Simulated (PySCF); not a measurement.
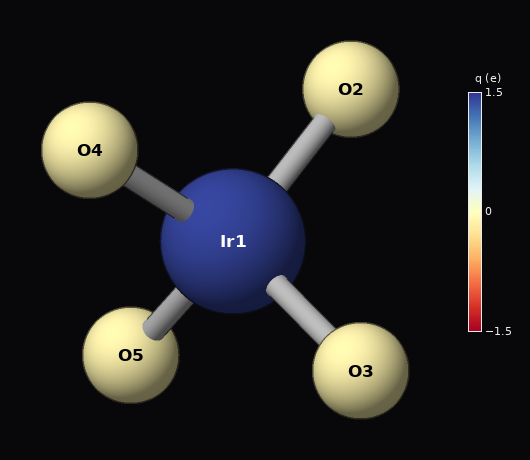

Atoms are coloured by their Mulliken charges. State: charge +1, singlet. Computed geometry: PBE/def2-SVP with core potentials optimisation. Level of theory: RKS-based PBE, Ir def2-SVP with ECP60, O def2-SVP; scalar-relativistic core potentials; density fitting (PySCF 2.14.0).

Give the Mulliken charges atom by atom.

```tsv
atom	value (e)
Ir1	1.42
O2	−0.11
O3	−0.11
O4	−0.11
O5	−0.11
```

Mulliken values depend strongly on the basis set and can even reverse the polarity of a bond. The search tried a few shapes and spins; others may lie lower.

The PySCF run behind this (5 atoms in its input) needed 33 s of wall time on 2 threads of Arm Neoverse N1. The host was shared with other jobs.
